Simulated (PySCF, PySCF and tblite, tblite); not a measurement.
# C₅H₇BrFN: conformers and averaged spectra, part 2 of 2

PySCF and tblite. Atoms count from 0. The steps go on from the part before.

### 7 The ensemble: properties at PBE0/pcSseg-1 in benzene

The job: settings as JSON, then the geometry in Å.

```
{"job": {"study": "conf", "smiles": "[H]/N=C(\\C)C/C(F)=C/Br", "search": {"seed": 9923, "n_embed": 90, "ff_keep": 18, "window": 3.0, "nmax": 4, "temps": [200, 250, 298.15, 350, 400], "t_ref": 298.15, "order": 0.002}, "level": {"nmr": {"xc": "PBE0", "basis": "pcSseg-1", "solvent": "benzene"}, "j": {"xc": "B3LYP", "basis": {"default": "6-31G*", "H": "pcJ-1", "F": "pcJ-1"}, "nuclei": ["H", "F", "P", "Si", "B"]}}, "kind": "conf"}, "charge": 0, "multiplicity": 1}
C      1.416887     0.667951     0.534295
C      1.086236    -0.366408    -0.502403
N      1.815407    -0.757913    -1.444794
C     -0.284087    -1.005397    -0.381953
C     -1.366993     0.017192    -0.277131
F     -1.527160     0.752243    -1.390872
C     -2.122411     0.243067     0.788996
Br    -3.463993     1.572516     0.852918
H      2.464307     0.956955     0.475036
H      1.203779     0.289021     1.532097
H      0.803734     1.554419     0.374471
H      2.734741    -0.325891    -1.500582
H     -0.441200    -1.613299    -1.275418
H     -0.304434    -1.647716     0.499377
H     -2.019226    -0.328752     1.694050
```

What it wrote:

```text
conformer  sym    E(xTB)   E(DFT)   G(298.15 K)  weight  dipole/D
    1     C1      0.000    0.608    0.790   0.2085    2.925
    2     C1      0.900    0.000    0.000   0.7915    3.372

mean shielding (ppm) by class
class atoms           200 K      250 K   298.15 K      350 K      400 K
  0 C  0            157.999    157.923    157.863     157.81    157.768
  1 C  1               7.33       7.23       7.15       7.08      7.025
  2 N  2            -83.436     -82.99    -82.634    -82.322    -82.077
  3 C  3            136.603     136.66    136.706    136.746    136.778
  4 C  4             13.048     13.034     13.022     13.012     13.004
  5 F  5             266.52    266.347    266.209    266.088    265.993
  6 C  6             80.009     80.048     80.079     80.106     80.127
  7 Br 7           2234.505   2234.918   2235.248   2235.536   2235.763
  8 H  8,9,10        29.643     29.636     29.631     29.626     29.623
  9 H  11            21.119      21.13     21.138     21.146     21.152
 10 H  12,13         28.346     28.351     28.356      28.36     28.363
 11 H  14            26.041     26.037     26.034     26.031     26.029
```

The search (ETKDG and KDG, MMFF94s, GFN2-xTB) embedded 90 structures, kept 2 distinct ones after the force field and 2 after xTB; 2 were carried on (window 3.0 kcal/mol at the search's own energies). Energies: PBE0/pcSseg-1 in benzene with D3(BJ).

The conformers at 298 K:

| no. | group | mirror pair | ΔE xTB | ΔE DFT | ΔG | weight (%) | μ (D) | N2–C1–C3–C4 (°) | C1–C3–C4–F5 (°) | A, B, C (GHz) |
| --- | --- | --- | --- | --- | --- | --- | --- | --- | --- | --- |
| 1 | C1 | yes | 0.00 | 0.61 | 0.79 | 20.9 | 2.92 | 99 | 87 | 3.18, 0.58, 0.54 |
| 2 | C1 | yes | 0.90 | 0.00 | 0.00 | 79.1 | 3.37 | -129 | 66 | 3.95, 0.54, 0.52 |

Energies in kcal/mol. ΔG holds xTB vibrations and rotation, symmetry numbers and mirror pairs.

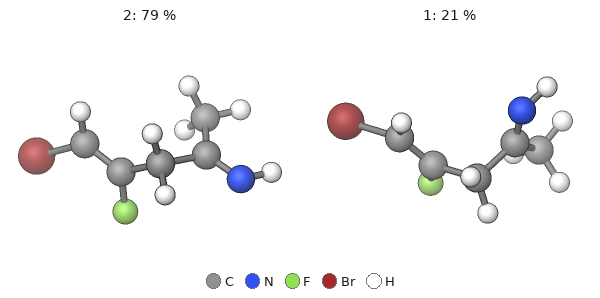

Conformers, most populated first.

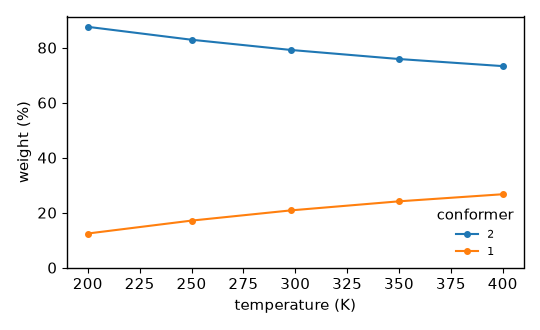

Weights against temperature.

Other ways of weighting, at the same temperature:

| scheme | 2 | 1 | mean μ (D) |
| --- | --- | --- | --- |
| DFT free energy | 79 | 21 | 3.28 |
| DFT energy, symmetry counted | 74 | 26 | 3.25 |
| DFT energy alone | 74 | 26 | 3.25 |
| xTB energy, symmetry counted | 18 | 82 | 3.00 |
| xTB free energy | 23 | 77 | 3.03 |
| lowest conformer only | 100 | 0 | 3.37 |
| equal weights | 50 | 50 | 3.15 |

Shifts against references run at the same level ($^{1}$H TMS 31.70, $^{19}$F CFCl3 172.7, $^{13}$C TMS 187.3, $^{15}$N NH3 269.1 ppm of shielding), by class of atoms, at 298 K:

| atoms | environment | no. 2 | no. 1 | average |
| --- | --- | --- | --- | --- |
| C1 | carbon bonded to 2 C, N | 179.7 | 181.9 | 180.2 |
| C4 | carbon bonded to 2 C, F | 174.2 | 174.6 | 174.3 |
| C6 | carbon bonded to C, Br, H | 107.4 | 106.6 | 107.3 |
| C3 | carbon bonded to 2 C, 2 H | 50.9 | 49.7 | 50.6 |
| C0 | carbon bonded to C, 3 H | 29.1 | 30.8 | 29.5 |
| H11 | hydrogen on a nitrogen bonded to C | 10.61 | 10.38 | 10.57 |
| H14 | hydrogen on a carbon bonded to C, Br | 5.65 | 5.74 | 5.67 |
| H12, H13 | hydrogen on a carbon bonded to 2 C | 3.37 | 3.25 | 3.35 |
| H8, H9, H10 | hydrogen on a carbon bonded to C | 2.04 | 2.19 | 2.07 |
| N2 | nitrogen bonded to C, H | 353.7 | 344.2 | 351.7 |
| F5 | fluorine bonded to C | -94.3 | -90.6 | -93.6 |
| Br7 | bromine bonded to C | 2233 (σ) | 2242 (σ) | 2235 (σ) |

Couplings (Hz, B3LYP/6-31G*+pcJ-1; one pair named for each class, the eight largest averages at most for each number of bonds), from conformers that hold 100 % of the weight:

| pair | bonds | no. 2 | no. 1 | average |
| --- | --- | --- | --- | --- |
| H8–H9 | 2 | -15.7 | -15.9 | -15.7 |
| H12–H13 | 2 | -15.3 | -12.8 | -14.8 |
| F5–H14 | 3 | 21.5 | 24.2 | 22.1 |
| F5–H12 | 3 | 20.9 | 22.7 | 21.2 |
| H8–H11 | 4 | -1.9 | -2.0 | -1.9 |
| H11–H12 | 4 | -1.8 | -0.3 | -1.5 |

Effective distances for nuclear Overhauser effects, ⟨r⁻⁶⟩^(−1/6) as a mean over all pairs of two classes, so longer than the nearest pair where a class holds remote atoms (Å): H12···H14 2.74; H8···H11 2.75; H8···H12 3.25; H11···H12 3.62; H8···H14 3.75.

### 8 Shieldings, conformer 1: WP04/pcSseg-1 in benzene

The job: settings as JSON, then the geometry in Å.

```
{"job": {"xc": "WP04", "basis": "pcSseg-1", "solvent": "benzene", "kind": "nmr", "pop": false}, "charge": 0, "multiplicity": 1}
C     -1.832542     0.340804     0.583372
C     -0.914160    -0.110178    -0.511760
N     -0.963854     0.195848    -1.728374
C      0.219670    -1.022202    -0.081774
C      1.312089    -0.191087     0.514532
F      1.156581     0.055007     1.830601
C      2.335909     0.319421    -0.153196
Br     3.660551     1.402143     0.639177
H     -2.536034     1.089340     0.223904
H     -1.258767     0.756846     1.409705
H     -2.391589    -0.513014     0.965385
H     -1.720386     0.822609    -1.993295
H     -0.131822    -1.733281     0.667358
H      0.595564    -1.547109    -0.958006
H      2.464376     0.142842    -1.206114
```

What it wrote:

```text
coarse grid: 60960 points
cycle   1  E = -2943.4852979629  dE = -2.097e-01  |g| = 1.007e+00  |ddm| = 3.668e+00
cycle   2  E = -2943.2519675782  dE =  2.333e-01  |g| = 1.454e+00  |ddm| = 1.883e+00
cycle   3  E = -2943.6265592022  dE = -3.746e-01  |g| = 3.097e-01  |ddm| = 1.326e+00
cycle   4  E = -2943.6449016609  dE = -1.834e-02  |g| = 1.270e-01  |ddm| = 2.968e-01
cycle   5  E = -2943.6483746453  dE = -3.473e-03  |g| = 4.170e-02  |ddm| = 1.171e-01
cycle   6  E = -2943.6486849263  dE = -3.103e-04  |g| = 7.417e-03  |ddm| = 3.408e-02
cycle   7  E = -2943.6486944935  dE = -9.567e-06  |g| = 4.230e-03  |ddm| = 1.064e-02
cycle   8  E = -2943.6486978241  dE = -3.331e-06  |g| = 1.158e-03  |ddm| = 3.743e-03
final grid: 129320 points
cycle   9  E = -2943.6487167724  dE =  8.761e-07  |g| = 2.329e-03  |ddm| = 4.542e-03
cycle  10  E = -2943.6487120157  dE =  4.757e-06  |g| = 4.911e-03  |ddm| = 5.419e-03
cycle  11  E = -2943.6487181191  dE = -6.103e-06  |g| = 3.015e-04  |ddm| = 3.727e-03
cycle  12  E = -2943.6487181353  dE = -1.621e-08  |g| = 6.133e-05  |ddm| = 2.470e-04
cycle  13  E = -2943.6487181360  dE = -7.799e-10  |g| = 1.493e-05  |ddm| = 5.453e-05
converged SCF energy = -2943.6487181360

GIAO shielding tensors (ppm)
atom      isotropic    diamagn.    paramagn.     s11        s22        s33       span
  0 C      144.419     251.348    -106.929    123.691    134.125    175.442     51.751
  1 C       -7.870     255.721    -263.591   -124.446    -14.913    115.748    240.194
  2 N      -82.198     324.948    -407.145   -371.915    -65.591    190.912    562.827
  3 C      125.968     251.620    -125.653    112.227    125.233    140.443     28.215
  4 C       -0.977     253.446    -254.422   -105.167     45.925     56.312    161.479
  5 F      269.060     478.459    -209.398    183.959    280.066    343.156    159.197
  6 C       62.590     254.457    -191.867    -13.642     82.355    119.057    132.698
  7 Br    2073.080    3126.937   -1053.858   1472.633   1938.707   2807.900   1335.267
  8 H       30.294      30.094       0.201     27.130     28.607     35.146      8.016
  9 H       29.429      31.862      -2.434     25.178     30.863     32.245      7.067
 10 H       29.833      29.225       0.608     26.775     28.421     34.302      7.526
 11 H       21.940      32.814     -10.874     14.948     24.980     25.893     10.945
 12 H       28.829      30.841      -2.012     27.100     27.762     31.625      4.525
 13 H       28.756      31.738      -2.982     25.848     28.270     32.152      6.303
 14 H       26.259      31.210      -4.951     20.836     25.744     32.197     11.361
```

Run time: 25 s. Hardware: 1 thread of AMD EPYC 7B13, shared host; peak memory 1.1 GiB.

Key values: HOMO -8.22 eV, LUMO -2.70 eV; dipole 2.72 D.

### 9 Single-point energy, conformer 1: r2SCAN/def2-SVP in benzene

Changed since step 8:

```diff
@@ -1,2 +1,2 @@
-{"job": {"xc": "WP04", "basis": "pcSseg-1", "solvent": "benzene", "kind": "nmr", "pop": false}, "charge": 0, "multiplicity": 1}
+{"job": {"xc": "r2SCAN", "basis": "def2-SVP", "solvent": "benzene", "kind": "sp"}, "charge": 0, "multiplicity": 1}
 C     -1.832542     0.340804     0.583372
```

What it wrote:

```text
coarse grid: 60960 points
cycle   1  E = -2922.6066333936  dE = -2.479e-01  |g| = 6.178e-01  |ddm| = 4.271e+00
cycle   2  E = -2922.4760920550  dE =  1.305e-01  |g| = 9.918e-01  |ddm| = 1.738e+00
cycle   3  E = -2922.6737682626  dE = -1.977e-01  |g| = 2.235e-01  |ddm| = 1.184e+00
cycle   4  E = -2922.6859710563  dE = -1.220e-02  |g| = 5.170e-02  |ddm| = 2.504e-01
cycle   5  E = -2922.6864899943  dE = -5.189e-04  |g| = 2.254e-02  |ddm| = 7.275e-02
cycle   6  E = -2922.6865862189  dE = -9.622e-05  |g| = 5.688e-03  |ddm| = 2.708e-02
cycle   7  E = -2922.6865930904  dE = -6.872e-06  |g| = 2.568e-03  |ddm| = 8.917e-03
final grid: 129320 points
cycle   8  E = -2922.6868017114  dE =  4.814e-06  |g| = 5.518e-03  |ddm| = 9.571e-03
cycle   9  E = -2922.6867723154  dE =  2.940e-05  |g| = 1.189e-02  |ddm| = 1.750e-02
cycle  10  E = -2922.6868094459  dE = -3.713e-05  |g| = 7.944e-04  |ddm| = 1.233e-02
cycle  11  E = -2922.6868095795  dE = -1.336e-07  |g| = 1.435e-04  |ddm| = 8.892e-04
cycle  12  E = -2922.6868095830  dE = -3.466e-09  |g| = 4.566e-05  |ddm| = 1.757e-04
cycle  13  E = -2922.6868095835  dE = -4.752e-10  |g| = 1.653e-05  |ddm| = 5.378e-05
converged SCF energy = -2922.6868095835
```

Wall time 13 s (1 thread of AMD EPYC 7B13, shared host); peak memory 0.81 GiB.

This run: HOMO -5.91 eV, LUMO -1.19 eV; dipole 2.90 D.

### 10 Shieldings, conformer 2: WP04/pcSseg-1 in benzene

The job: settings as JSON, then the geometry in Å.

```
{"job": {"xc": "WP04", "basis": "pcSseg-1", "solvent": "benzene", "kind": "nmr", "pop": false}, "charge": 0, "multiplicity": 1}
C      1.416887     0.667951     0.534295
C      1.086236    -0.366408    -0.502403
N      1.815407    -0.757913    -1.444794
C     -0.284087    -1.005397    -0.381953
C     -1.366993     0.017192    -0.277131
F     -1.527160     0.752243    -1.390872
C     -2.122411     0.243067     0.788996
Br    -3.463993     1.572516     0.852918
H      2.464307     0.956955     0.475036
H      1.203779     0.289021     1.532097
H      0.803734     1.554419     0.374471
H      2.734741    -0.325891    -1.500582
H     -0.441200    -1.613299    -1.275418
H     -0.304434    -1.647716     0.499377
H     -2.019226    -0.328752     1.694050
```

What it wrote:

```text
coarse grid: 60960 points
cycle   1  E = -2943.4851496810  dE = -2.084e-01  |g| = 1.008e+00  |ddm| = 3.677e+00
cycle   2  E = -2943.2443225315  dE =  2.408e-01  |g| = 1.473e+00  |ddm| = 2.063e+00
cycle   3  E = -2943.6277418790  dE = -3.834e-01  |g| = 3.069e-01  |ddm| = 1.473e+00
cycle   4  E = -2943.6455672875  dE = -1.783e-02  |g| = 1.239e-01  |ddm| = 2.994e-01
cycle   5  E = -2943.6489401611  dE = -3.373e-03  |g| = 4.053e-02  |ddm| = 1.147e-01
cycle   6  E = -2943.6492267214  dE = -2.866e-04  |g| = 7.141e-03  |ddm| = 3.248e-02
cycle   7  E = -2943.6492352950  dE = -8.574e-06  |g| = 3.957e-03  |ddm| = 1.021e-02
cycle   8  E = -2943.6492380859  dE = -2.791e-06  |g| = 1.147e-03  |ddm| = 3.748e-03
final grid: 129320 points
cycle   9  E = -2943.6491497807  dE =  8.784e-07  |g| = 2.299e-03  |ddm| = 4.442e-03
cycle  10  E = -2943.6491448189  dE =  4.962e-06  |g| = 4.973e-03  |ddm| = 5.529e-03
cycle  11  E = -2943.6491511161  dE = -6.297e-06  |g| = 2.471e-04  |ddm| = 3.835e-03
cycle  12  E = -2943.6491511268  dE = -1.078e-08  |g| = 5.547e-05  |ddm| = 2.040e-04
cycle  13  E = -2943.6491511275  dE = -6.389e-10  |g| = 1.365e-05  |ddm| = 4.881e-05
converged SCF energy = -2943.6491511275

GIAO shielding tensors (ppm)
atom      isotropic    diamagn.    paramagn.     s11        s22        s33       span
  0 C      145.720     252.025    -106.305    128.480    135.952    172.728     44.248
  1 C       -6.201     255.173    -261.374   -120.028    -12.831    114.257    234.285
  2 N      -90.350     321.347    -411.697   -380.046    -80.258    189.253    569.300
  3 C      124.737     252.456    -127.718    105.431    125.260    143.521     38.090
  4 C       -0.886     252.780    -253.667   -105.448     42.916     59.874    165.322
  5 F      271.755     478.592    -206.837    175.594    276.351    363.320    187.726
  6 C       62.043     254.829    -192.786    -14.573     83.829    116.872    131.445
  7 Br    2063.509    3126.855   -1063.346   1463.014   1911.553   2815.958   1352.944
  8 H       30.310      30.032       0.277     26.970     28.744     35.215      8.245
  9 H       29.992      31.769      -1.777     26.422     30.212     33.342      6.919
 10 H       29.679      31.850      -2.172     25.441     30.934     32.661      7.221
 11 H       21.739      31.992     -10.253     14.510     24.730     25.977     11.468
 12 H       28.516      29.950      -1.434     25.181     27.770     32.598      7.416
 13 H       28.849      31.890      -3.041     26.241     28.783     31.522      5.281
 14 H       26.352      31.318      -4.966     21.350     25.624     32.081     10.731
```

It took 26 s on 1 thread of AMD EPYC 7B13, shared host; peak memory 1.1 GiB.

In short: HOMO -8.32 eV, LUMO -2.55 eV; dipole 3.45 D.

### 11 Single-point energy, conformer 2: r2SCAN/def2-SVP in benzene

Changed since step 10:

```diff
@@ -1,2 +1,2 @@
-{"job": {"xc": "WP04", "basis": "pcSseg-1", "solvent": "benzene", "kind": "nmr", "pop": false}, "charge": 0, "multiplicity": 1}
+{"job": {"xc": "r2SCAN", "basis": "def2-SVP", "solvent": "benzene", "kind": "sp"}, "charge": 0, "multiplicity": 1}
 C      1.416887     0.667951     0.534295
```

What it wrote:

```text
coarse grid: 60960 points
cycle   1  E = -2922.6074307462  dE = -2.482e-01  |g| = 6.190e-01  |ddm| = 4.320e+00
cycle   2  E = -2922.4770872954  dE =  1.303e-01  |g| = 9.997e-01  |ddm| = 1.964e+00
cycle   3  E = -2922.6759059856  dE = -1.988e-01  |g| = 2.159e-01  |ddm| = 1.324e+00
cycle   4  E = -2922.6870871460  dE = -1.118e-02  |g| = 5.157e-02  |ddm| = 2.465e-01
cycle   5  E = -2922.6876298816  dE = -5.427e-04  |g| = 2.163e-02  |ddm| = 7.353e-02
cycle   6  E = -2922.6877160829  dE = -8.620e-05  |g| = 5.383e-03  |ddm| = 2.632e-02
cycle   7  E = -2922.6877218544  dE = -5.771e-06  |g| = 2.486e-03  |ddm| = 8.876e-03
final grid: 129320 points
cycle   8  E = -2922.6878362874  dE =  4.736e-06  |g| = 5.380e-03  |ddm| = 1.025e-02
cycle   9  E = -2922.6878064325  dE =  2.985e-05  |g| = 1.182e-02  |ddm| = 1.875e-02
cycle  10  E = -2922.6878438086  dE = -3.738e-05  |g| = 7.777e-04  |ddm| = 1.323e-02
cycle  11  E = -2922.6878439363  dE = -1.277e-07  |g| = 1.371e-04  |ddm| = 9.668e-04
cycle  12  E = -2922.6878439398  dE = -3.501e-09  |g| = 4.834e-05  |ddm| = 1.787e-04
cycle  13  E = -2922.6878439403  dE = -5.343e-10  |g| = 1.388e-05  |ddm| = 5.586e-05
converged SCF energy = -2922.6878439403
```

Wall time 13 s (1 thread of AMD EPYC 7B13, shared host); peak memory 0.79 GiB.

This run: HOMO -5.97 eV, LUMO -1.04 eV; dipole 3.17 D.

### 12 Averages: properties at WP04/pcSseg-1 in benzene

The job: settings as JSON, then the geometry in Å.

```
{"job": {"study": "conf", "smiles": "[H]/N=C(\\C)C/C(F)=C/Br", "search": {"seed": 9923, "n_embed": 90, "ff_keep": 18, "window": 3.0, "nmax": 4, "temps": [200, 250, 298.15, 350, 400], "t_ref": 298.15, "order": 0.002}, "level": {"nmr": {"xc": "WP04", "basis": "pcSseg-1", "solvent": "benzene"}, "sp": {"xc": "r2SCAN", "basis": "def2-SVP", "solvent": "benzene"}, "change": "WP04/pcSseg-1; solvent benzene; energies r2SCAN/def2-SVP", "top": 4}, "kind": "conf"}, "charge": 0, "multiplicity": 1}
C      1.416887     0.667951     0.534295
C      1.086236    -0.366408    -0.502403
N      1.815407    -0.757913    -1.444794
C     -0.284087    -1.005397    -0.381953
C     -1.366993     0.017192    -0.277131
F     -1.527160     0.752243    -1.390872
C     -2.122411     0.243067     0.788996
Br    -3.463993     1.572516     0.852918
H      2.464307     0.956955     0.475036
H      1.203779     0.289021     1.532097
H      0.803734     1.554419     0.374471
H      2.734741    -0.325891    -1.500582
H     -0.441200    -1.613299    -1.275418
H     -0.304434    -1.647716     0.499377
H     -2.019226    -0.328752     1.694050
```

What it wrote:

```text
conformer  sym    E(xTB)   E(DFT)   G(298.15 K)  weight  dipole/D
    1     C1      0.000    0.679    0.861   0.1895    2.903
    2     C1      0.900    0.000    0.000   0.8105    3.174

mean shielding (ppm) by class
class atoms           200 K      250 K   298.15 K      350 K      400 K
  0 C  0            145.582    145.522    145.473     145.43    145.395
  1 C  1             -6.378     -6.454     -6.517     -6.573     -6.618
  2 N  2            -89.485    -89.112    -88.805    -88.531    -88.312
  3 C  3            124.868    124.924    124.971    125.012    125.045
  4 C  4             -0.896       -0.9     -0.904     -0.907     -0.909
  5 F  5            271.469    271.346    271.245    271.154    271.082
  6 C  6             62.101     62.126     62.146     62.165     62.179
  7 Br 7           2064.524   2064.962   2065.322   2065.644   2065.901
  8 H  8,9,10        29.979     29.972     29.967     29.962     29.958
  9 H  11             21.76     21.769     21.777     21.784     21.789
 10 H  12,13         28.694     28.699     28.703     28.707      28.71
 11 H  14            26.342     26.338     26.334     26.331     26.329
```

Run time: 78 s. Hardware: 1 thread of AMD EPYC 7B13, shared host. This counts the runs that the step sums up.

Against the first level, at 298 K (shieldings, ppm; largest changes first):

| atoms | PBE0/pcSseg-1 in benzene | WP04/pcSseg-1 in benzene | change |
| --- | --- | --- | --- |
| Br7 | 2235 | 2065 | -170 |
| C6 | 80.1 | 62.1 | -17.9 |
| C4 | 13.0 | -0.9 | -13.9 |
| C1 | 7.2 | -6.5 | -13.7 |
| C0 | 157.9 | 145.5 | -12.4 |
| C3 | 136.7 | 125.0 | -11.7 |
| N2 | -82.6 | -88.8 | -6.2 |
| F5 | 266.2 | 271.2 | +5.0 |
| H11 | 21.14 | 21.78 | +0.64 |
| H12, H13 | 28.36 | 28.70 | +0.35 |

Weights: from PBE0/pcSseg-1 in benzene energies 1: 21 %, 2: 79 %; from r2SCAN/def2-SVP in benzene energies 1: 19 %, 2: 81 % (with a dispersion term where the level has one and the same thermal terms, so they don't follow from the SCF energies alone).

### 13 Results

The summary covers parts 1 to 2.

| quantity | value |
| --- | --- |
| conformers | 2; the first in weight is no. 2 (C1), 79 % at 298 K |
| root-mean-square dipole | 3.28 D |
| averaged $^{13}$C shifts (PBE0/pcSseg-1 in benzene) | 180.2, 174.3, 107.3, 50.6, 29.5 ppm |
| averaged $^{1}$H shifts (PBE0/pcSseg-1 in benzene) | 10.57, 5.67, 3.35, 2.07 ppm |
| averaged $^{19}$F shifts (PBE0/pcSseg-1 in benzene) | -93.6 ppm |

Conformer 2 leads with 79 % at 298 K, and its share goes from 88 % at 200 K to 73 % at 400 K. xTB puts no. 1 lowest, DFT no. 2. Among conformers over 5 %, H11 differs by 0.23 ppm, while the average moves by 0.03 ppm from 200 to 400 K. Spin-orbit coupling is left out, which matters for shifts of atoms bonded to Br. Among vicinal couplings, F5–H14 differs most between the conformers listed (21.5 for no. 2, 24.2 for no. 1; average 22.1 Hz). Protons on O, N, S or Se exchange and bind to solvent, so their values hold for the lone molecule only. Spin-orbit coupling is left out, which matters at and beside the heavy atoms. Going from PBE0/pcSseg-1 in benzene to WP04/pcSseg-1 in benzene moves Br7 most, by 170 ppm of raw shielding; the energies behind both averages, dispersion terms included where typed, rank the same conformer first.
